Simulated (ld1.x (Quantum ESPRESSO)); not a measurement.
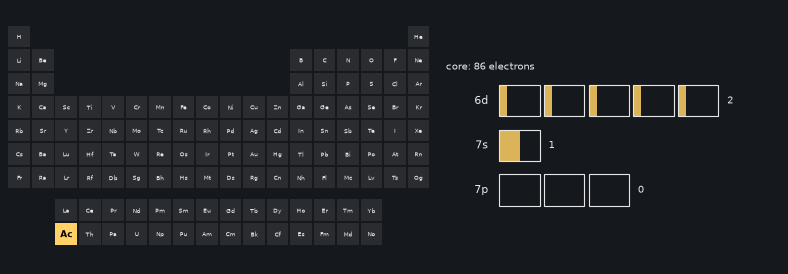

Left, the place of actinium in the periodic table; right, the valence shells of the reference configuration: a box for each of the 2l + 1 orbitals, shaded by the share of the shell that is filled, with the electron count at the right.

Pseudopotential generation: Ac (part 1 of 2)

- system: actinium (Ac, Z = 89), core [Rn], reference valence 6d2 7s1 7p0, valence charge 3.
- method: TM potential, PBE, scalar-relativistic, made with ld1.x (Quantum ESPRESSO) 7.5

Input:
```
 &input
   title='Ac', zed=89., rel=1, dft='PBE', iswitch=3,
   config='[Rn] 5f-2 6d2 7s1 7p0',
   nld=4, rlderiv=4.75, eminld=-2.0, emaxld=5.0, deld=0.02
 /
 &inputp
   pseudotype=2, tm=.true., lloc=2,
   nlcc=.false.,
   file_pseudopw='Ac.UPF', file_wfcaegen='ae.wfc', file_wfcncgen='nc.wfc', file_beta='beta', file_chi='chi'
 /
4
7S  1  0   1.00   0.00  3.40  3.40  0.0
7P  2  1   0.00   0.00  4.20  4.20  0.0
5F  4  3  -2.00   0.15  4.40  4.40  0.0
6D  3  2   2.00   0.00  3.05  3.05  0.0
 &test
   configts(1)='6d2 7s1 7p0'
 /
```

Input of the test run:
```
 &input
   title='Ac', zed=89., rel=1, dft='PBE', iswitch=2,
   config='[Rn] 5f-2 6d2 7s1 7p0'
 /
 &test
   file_pseudo='Ac.UPF', nconf=8,
   configts(1)='6d2 7s1 7p0',
   configts(2)='6d1 7s2 7p0',
   configts(3)='6d1 7s1 7p0',
   configts(4)='6d1 7s0 7p0',
   configts(5)='6d1 7s0 7p1',
   configts(6)='6d2 7s0 7p0',
   configts(7)='6d1 7s1 7p1',
   configts(8)='6d1.5 7s1.5 7p0'
 /
```

Command:
```bash
ld1.x < Ac.in > Ac.out
```

The program's output:
```
     Program LD1 v.7.5
     --------------------------- All-electron run ----------------------------

     Ac
     scalar relativistic calculation

     atomic number is 89.00
     dft =PBE   lsd =0 sic =0 latt =0  beta=0.20 tr2=1.0E-14
     Exchange-correlation= PBE
                           (   1   4   3   4   0   0   0)
     mesh =1289 r(mesh) = 100.62127 a.u. xmin = -7.00 dx = 0.01250
     1 Ry =  13.60569312 eV, c = 137.03599908

     n l     nl                  e(Ry)          e(Ha)          e(eV)
     1 0     1S 1( 2.00)     -7873.4596     -3936.7298   -107123.8745
     2 0     2S 1( 2.00)     -1453.4321      -726.7161    -19774.9513
     2 1     2P 1( 6.00)     -1219.8651      -609.9326    -16597.1108
     3 0     3S 1( 2.00)      -362.3933      -181.1967     -4930.6125
     3 1     3P 1( 6.00)      -297.0163      -148.5082     -4041.1133
     4 0     4S 1( 2.00)       -90.0023       -45.0011     -1224.5436
     4 1     4P 1( 6.00)       -68.6301       -34.3151      -933.7606
     3 2     3D 1(10.00)      -237.5613      -118.7806     -3232.1859
     5 0     5S 1( 2.00)       -19.2542        -9.6271      -261.9666
     5 1     5P 1( 6.00)       -12.8119        -6.4060      -174.3149
     4 2     4D 1(10.00)       -46.1884       -23.0942      -628.4255
     6 0     6S 1( 2.00)        -2.9229        -1.4614       -39.7678
     5 2     5D 1(10.00)        -5.8285        -2.9143       -79.3010
     4 3     4F 1(14.00)       -22.0453       -11.0226      -299.9414
     6 1     6P 1( 6.00)        -1.4257        -0.7128       -19.3972
     6 2     6D 1( 2.00)        -0.1354        -0.0677        -1.8416
     7 0     7S 1( 1.00)        -0.2676        -0.1338        -3.6404
     7 1     7P 1( 0.00)        -0.0779        -0.0389        -1.0598

     final scf error:  3.6E-15 reached in  30 iterations

     Etot =  -51407.633965 Ry,  -25703.816983 Ha, -699436.491911 eV

     Ekin =   59735.125838 Ry,   29867.562919 Ha,  812737.790817 eV
     Encl = -129529.410264 Ry,  -64764.705132 Ha,-1762337.406455 eV
     Eh   =   19276.323756 Ry,    9638.161878 Ha,  262267.745558 eV
     Exc  =    -889.673295 Ry,    -444.836648 Ha,  -12104.621832 eV

     normalization and overlap integrals

     s(1S/1S) =  1.000000  <r> =   0.0143  <r2> =    0.0003  r(max) =   0.0086
     s(2S/2S) =  1.000000  <r> =   0.0602  <r2> =    0.0043  r(max) =   0.0510
     s(2P/2P) =  1.000000  <r> =   0.0556  <r2> =    0.0038  r(max) =   0.0428
     s(3S/3S) =  1.000000  <r> =   0.1552  <r2> =    0.0276  r(max) =   0.1439
     s(3P/3P) =  1.000000  <r> =   0.1588  <r2> =    0.0293  r(max) =   0.1457
     s(4S/4S) =  1.000000  <r> =   0.3376  <r2> =    0.1286  r(max) =   0.3203
     s(4P/4P) =  1.000000  <r> =   0.3625  <r2> =    0.1492  r(max) =   0.3409
     s(3D/3D) =  1.000000  <r> =   0.1442  <r2> =    0.0243  r(max) =   0.1193
     s(5S/5S) =  1.000000  <r> =   0.7140  <r2> =    0.5696  r(max) =   0.6780
     s(5P/5P) =  1.000000  <r> =   0.8046  <r2> =    0.7266  r(max) =   0.7493
     s(4D/4D) =  1.000000  <r> =   0.3773  <r2> =    0.1639  r(max) =   0.3452
     s(6S/6S) =  1.000000  <r> =   1.6019  <r2> =    2.8675  r(max) =   1.4716
     s(5D/5D) =  1.000000  <r> =   0.9606  <r2> =    1.0493  r(max) =   0.8597
     s(4F/4F) =  1.000000  <r> =   0.3787  <r2> =    0.1688  r(max) =   0.3009
     s(6P/6P) =  1.000000  <r> =   1.9841  <r2> =    4.4366  r(max) =   1.7531
     s(6D/6D) =  1.000000  <r> =   3.7148  <r2> =   16.6959  r(max) =   2.6815
     s(7S/7S) =  1.000000  <r> =   4.4377  <r2> =   22.2955  r(max) =   3.8052
     s(7P/7P) =  1.000000  <r> =   6.6547  <r2> =   50.8519  r(max) =   5.4677

     ------------------------ End of All-electron run ------------------------

     --------------------- Generating NC pseudopotential ---------------------

      Generating local pot.: lloc=2, matching radius rcloc =   3.0500

      Wfc   7S  rcut= 3.358  Using Troullier-Martins method

      Wfc   7P  rcut= 4.205  Using Troullier-Martins method

      Wfc   5F  rcut= 4.421  Using Troullier-Martins method

     ------------------- End of pseudopotential generation -------------------

     --------------------------- All-electron run ----------------------------

     Ac
     scalar relativistic calculation

     atomic number is 89.00
     dft =PBE   lsd =0 sic =0 latt =0  beta=0.20 tr2=1.0E-14
     Exchange-correlation= PBE
                           (   1   4   3   4   0   0   0)
     mesh =1289 r(mesh) = 100.62127 a.u. xmin = -7.00 dx = 0.01250
     1 Ry =  13.60569312 eV, c = 137.03599908

     n l     nl                  e(Ry)          e(Ha)          e(eV)
     1 0     1S 1( 2.00)     -7873.4596     -3936.7298   -107123.8745
     2 0     2S 1( 2.00)     -1453.4321      -726.7161    -19774.9513
     2 1     2P 1( 6.00)     -1219.8651      -609.9326    -16597.1108
     3 0     3S 1( 2.00)      -362.3933      -181.1967     -4930.6125
     3 1     3P 1( 6.00)      -297.0163      -148.5082     -4041.1133
     4 0     4S 1( 2.00)       -90.0023       -45.0011     -1224.5436
     4 1     4P 1( 6.00)       -68.6301       -34.3151      -933.7606
     3 2     3D 1(10.00)      -237.5613      -118.7806     -3232.1859
     5 0     5S 1( 2.00)       -19.2542        -9.6271      -261.9666
     5 1     5P 1( 6.00)       -12.8119        -6.4060      -174.3149
     4 2     4D 1(10.00)       -46.1884       -23.0942      -628.4255
     6 0     6S 1( 2.00)        -2.9229        -1.4614       -39.7678
     5 2     5D 1(10.00)        -5.8285        -2.9143       -79.3010
     4 3     4F 1(14.00)       -22.0453       -11.0226      -299.9414
     6 1     6P 1( 6.00)        -1.4257        -0.7128       -19.3972
     6 2     6D 1( 2.00)        -0.1354        -0.0677        -1.8416
     7 0     7S 1( 1.00)        -0.2676        -0.1338        -3.6404
     7 1     7P 1( 0.00)        -0.0779        -0.0389        -1.0598

     final scf error:  3.6E-15 reached in  30 iterations

     Etot =  -51407.633965 Ry,  -25703.816983 Ha, -699436.491911 eV

     Ekin =   59735.125838 Ry,   29867.562919 Ha,  812737.790817 eV
     Encl = -129529.410264 Ry,  -64764.705132 Ha,-1762337.406455 eV
     Eh   =   19276.323756 Ry,    9638.161878 Ha,  262267.745558 eV
     Exc  =    -889.673295 Ry,    -444.836648 Ha,  -12104.621832 eV

     normalization and overlap integrals

     s(1S/1S) =  1.000000  <r> =   0.0143  <r2> =    0.0003  r(max) =   0.0086
     s(2S/2S) =  1.000000  <r> =   0.0602  <r2> =    0.0043  r(max) =   0.0510
     s(2P/2P) =  1.000000  <r> =   0.0556  <r2> =    0.0038  r(max) =   0.0428
     s(3S/3S) =  1.000000  <r> =   0.1552  <r2> =    0.0276  r(max) =   0.1439
     s(3P/3P) =  1.000000  <r> =   0.1588  <r2> =    0.0293  r(max) =   0.1457
     s(4S/4S) =  1.000000  <r> =   0.3376  <r2> =    0.1286  r(max) =   0.3203
     s(4P/4P) =  1.000000  <r> =   0.3625  <r2> =    0.1492  r(max) =   0.3409
     s(3D/3D) =  1.000000  <r> =   0.1442  <r2> =    0.0243  r(max) =   0.1193
     s(5S/5S) =  1.000000  <r> =   0.7140  <r2> =    0.5696  r(max) =   0.6780
     s(5P/5P) =  1.000000  <r> =   0.8046  <r2> =    0.7266  r(max) =   0.7493
     s(4D/4D) =  1.000000  <r> =   0.3773  <r2> =    0.1639  r(max) =   0.3452
     s(6S/6S) =  1.000000  <r> =   1.6019  <r2> =    2.8675  r(max) =   1.4716
     s(5D/5D) =  1.000000  <r> =   0.9606  <r2> =    1.0493  r(max) =   0.8597
     s(4F/4F) =  1.000000  <r> =   0.3787  <r2> =    0.1688  r(max) =   0.3009
     s(6P/6P) =  1.000000  <r> =   1.9841  <r2> =    4.4366  r(max) =   1.7531
     s(6D/6D) =  1.000000  <r> =   3.7148  <r2> =   16.6959  r(max) =   2.6815
     s(7S/7S) =  1.000000  <r> =   4.4377  <r2> =   22.2955  r(max) =   3.8052
     s(7P/7P) =  1.000000  <r> =   6.6547  <r2> =   50.8519  r(max) =   5.4677

     ------------------------ End of All-electron run ------------------------

     Computing logarithmic derivative in   4.73572
     Computing logarithmic derivative in   4.73572
     Computing the partial wave expansion
     R is outside the sphere for l=    0 j= 0.00
     R is outside the sphere for l=    1 j= 0.00
       no projector for channel:   2
     R is outside the sphere for l=    3 j= 0.00

     ---------------------- Testing the pseudopotential ----------------------

     Ac
     scalar relativistic calculation

     atomic number is 89.00   valence charge is  3.00
     dft =PBE   lsd =0 sic =0 latt =0  beta=0.20 tr2=1.0E-14
     mesh =1289 r(mesh) = 100.62127 xmin = -7.00 dx = 0.01250

     n l     nl             e AE (Ry)        e PS (Ry)    De AE-PS (Ry)
     3 2     6D   1( 2.00)       -0.13536       -0.13536       -0.00000
     1 0     7S   1( 1.00)       -0.26757       -0.26757        0.00000
     2 1     7P   1( 0.00)       -0.07790       -0.07790       -0.00000

     eps = 2.2E-15  iter = 49

     Etot =  -51407.633965 Ry,  -25703.816983 Ha, -699436.491911 eV
     Etotps =    -2.338962 Ry,      -1.169481 Ha,     -31.823194 eV

     Ekin =       2.047244 Ry,       1.023622 Ha,      27.854176 eV
     Encl =      -5.793351 Ry,      -2.896676 Ha,     -78.822557 eV
     Ehrt =       2.057553 Ry,       1.028776 Ha,      27.994428 eV
     Ecxc =      -0.880625 Ry,      -0.440313 Ha,     -11.981518 eV
     Epseu=       0.230218 Ry,       0.115109 Ha,       3.132278 eV

     ---------------------- End of pseudopotential test ----------------------
```

Output of the test run (extracts):
```
     ---------------------- Testing the pseudopotential ----------------------

     Ac
     scalar relativistic calculation

     atomic number is 89.00   valence charge is  3.00
     dft =PBE   lsd =0 sic =0 latt =0  beta=0.20 tr2=1.0E-14
     mesh =1289 r(mesh) = 100.62127 xmin = -7.00 dx = 0.01250

     n l     nl             e AE (Ry)        e PS (Ry)    De AE-PS (Ry)
     3 2     6D   1( 2.00)       -0.13536       -0.13536       -0.00000
     1 0     7S   1( 1.00)       -0.26757       -0.26757        0.00000
     2 1     7P   1( 0.00)       -0.07790       -0.07790       -0.00000

     eps = 8.6E-15  iter = 34

     Etot =  -51407.633965 Ry,  -25703.816983 Ha, -699436.491911 eV
     Etotps =    -2.338962 Ry,      -1.169481 Ha,     -31.823194 eV

     Ekin =       2.047244 Ry,       1.023622 Ha,      27.854176 eV
     Encl =      -5.793351 Ry,      -2.896676 Ha,     -78.822557 eV
     Ehrt =       2.057553 Ry,       1.028776 Ha,      27.994428 eV
     Ecxc =      -0.880625 Ry,      -0.440313 Ha,     -11.981518 eV
     Epseu=       0.230218 Ry,       0.115109 Ha,       3.132277 eV

     ---------------------- End of pseudopotential test ----------------------

     ---------------------- Testing the pseudopotential ----------------------

     Ac
     scalar relativistic calculation

     atomic number is 89.00   valence charge is  3.00
     dft =PBE   lsd =0 sic =0 latt =0  beta=0.20 tr2=1.0E-14
     mesh =1289 r(mesh) = 100.62127 xmin = -7.00 dx = 0.01250

     n l     nl             e AE (Ry)        e PS (Ry)    De AE-PS (Ry)
     3 2     6D   1( 1.00)       -0.16552       -0.16383       -0.00169
     1 0     7S   1( 2.00)       -0.28994       -0.29108        0.00114
     2 1     7P   1( 0.00)       -0.08705       -0.08760        0.00055

     eps = 6.6E-15  iter = 44

     Etot =  -51407.762214 Ry,  -25703.881107 Ha, -699438.236826 eV
     Etotps =    -2.468713 Ry,      -1.234356 Ha,     -33.588545 eV
     dEtot_ae =      -0.128249 Ry
     dEtot_ps =      -0.129751 Ry,   Delta E=       0.001502 Ry

     Ekin =       1.319015 Ry,       0.659507 Ha,      17.946113 eV
     Encl =      -5.345356 Ry,      -2.672678 Ha,     -72.727268 eV
     Ehrt =       1.972008 Ry,       0.986004 Ha,      26.830532 eV
     Ecxc =      -0.854945 Ry,      -0.427472 Ha,     -11.632118 eV
     Epseu=       0.440565 Ry,       0.220283 Ha,       5.994196 eV

     ---------------------- End of pseudopotential test ----------------------

     ---------------------- Testing the pseudopotential ----------------------

     Ac
     scalar relativistic calculation

     atomic number is 89.00   valence charge is  3.00
     dft =PBE   lsd =0 sic =0 latt =0  beta=0.20 tr2=1.0E-14
     mesh =1289 r(mesh) = 100.62127 xmin = -7.00 dx = 0.01250

     n l     nl             e AE (Ry)        e PS (Ry)    De AE-PS (Ry)
     3 2     6D   1( 1.00)       -0.54736       -0.96439        0.41703  !
     1 0     7S   1( 1.00)       -0.63738       -0.80980        0.17242  !
     2 1     7P   1( 0.00)       -0.37786       -0.37786        0.00000

     eps = 2.0E-15  iter = 46

     Etot =  -51407.302175 Ry,  -25703.651087 Ha, -699431.977668 eV
     Etotps =    -1.999896 Ry,      -0.999948 Ha,     -27.209975 eV
     dEtot_ae =       0.331791 Ry
     dEtot_ps =       0.339065 Ry,   Delta E=      -0.007275 Ry

     Ekin =       0.546376 Ry,       0.273188 Ha,       7.433820 eV
     Encl =      -2.565708 Ry,      -1.282854 Ha,     -34.908242 eV
     Ehrt =       0.307326 Ry,       0.153663 Ha,       4.181387 eV
     Ecxc =      -0.287890 Ry,      -0.143945 Ha,      -3.916941 eV

     ---------------------- End of pseudopotential test ----------------------

     ---------------------- Testing the pseudopotential ----------------------

     Ac
     scalar relativistic calculation

     atomic number is 89.00   valence charge is  3.00
     dft =PBE   lsd =0 sic =0 latt =0  beta=0.20 tr2=1.0E-14
     mesh =1289 r(mesh) = 100.62127 xmin = -7.00 dx = 0.01250

     n l     nl             e AE (Ry)        e PS (Ry)    De AE-PS (Ry)
     3 2     6D   1( 1.00)       -0.98186       -0.96439       -0.01747  !
     1 0     7S   1( 0.00)       -1.02311       -1.02311        0.00000
     2 1     7P   1( 0.00)       -0.70823       -0.84975        0.14152  !

     eps = 7.8E-17  iter =  9

     Etot =  -51406.475331 Ry,  -25703.237666 Ha, -699420.727891 eV
     Etotps =    -1.190098 Ry,      -0.595049 Ha,     -16.192102 eV
     dEtot_ae =       1.158634 Ry
     dEtot_ps =       1.148864 Ry,   Delta E=       0.009770 Ry

     Ekin =       1.356174 Ry,       0.678087 Ha,      18.451693 eV
     Encl =      -2.565708 Ry,      -1.282854 Ha,     -34.908242 eV
     Ehrt =       0.307326 Ry,       0.153663 Ha,       4.181387 eV
     Ecxc =      -0.287890 Ry,      -0.143945 Ha,      -3.916941 eV

     ---------------------- End of pseudopotential test ----------------------
```

(Continued in part 2.) Outcome of the run: generated, with a ghost state.

The calculation behind this needed 3.9 s on one thread (processor not recorded).
